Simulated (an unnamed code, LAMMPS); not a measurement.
The Lowdin charge (valence less population) computed for amorphous 35Lu2O3-65HfO2 (mol %).

Level of theory: Kohn-Sham DFT, LDA, PAW (set soft_2), plane waves, in the unnamed code. Run with cutoff 420 eV, 1×1×1 k-mesh, fixed occupations, threads 4, outputs asked (dos, eigenvalues, forces, populations, stress), repeats 1×1×1. One k-point samples the zone, so gaps and level spacings can miss the band edges. Only the Γ point is sampled, in a cell whose shortest periodic width is 10 Å. Spin–orbit coupling is left out, which matters for the levels of the heavy elements.

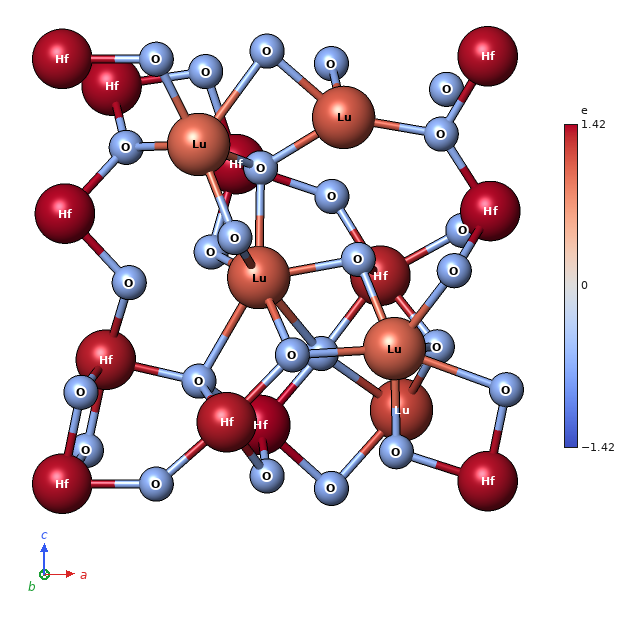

Atoms coloured by Lowdin charge (valence less population). Drawn is a slice 5 Å thick, seen along the normal of the ac plane. Bonds to atoms that aren't drawn are left out.

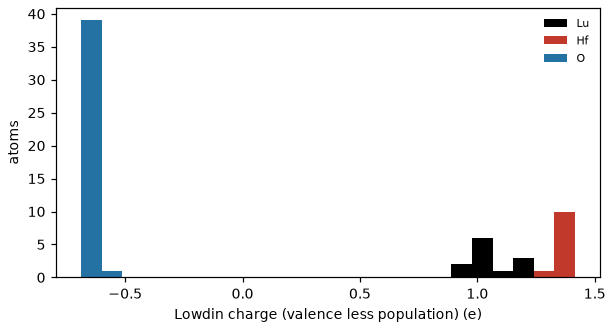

Lowdin charge (valence less population) as a stacked histogram.

**Question.** Describe the result.

Electrons move towards the most electronegative element, O, which turns negative. Of the Lowdin charge (valence less population) by atom, the largest in size is 1.42 e, on Hf20; means by element: Lu 1.05, Hf 1.38, O -0.64.

Measured cost of this study's runs, whether or not they are used above (Lu12Hf11O40, 63 atoms), on shared hosts:

| program | run | level | k-mesh | cutoff | hardware | runs | wall time |
| --- | --- | --- | --- | --- | --- | --- | --- |
| unnamed code | SCF and DOS | LDA | 1×1×1 | 420 eV | 4 threads of Arm Neoverse V2 | 2 | 23 to 25 s each |
| unnamed code | cell relaxation | LDA | 1×1×1 | 420 eV | 4 threads of Arm Neoverse V2 | 1 | 5.1 min |
| unnamed code | SCF and DOS (altered settings) | LDA | 1×1×1 | 420 eV | 4 threads of Arm Neoverse V2 | 1 | 23 s |

[Hosts, paths, dates, database ids (printed as entryN), source tags and the programs' standing remarks are cut or masked in the printed files.]
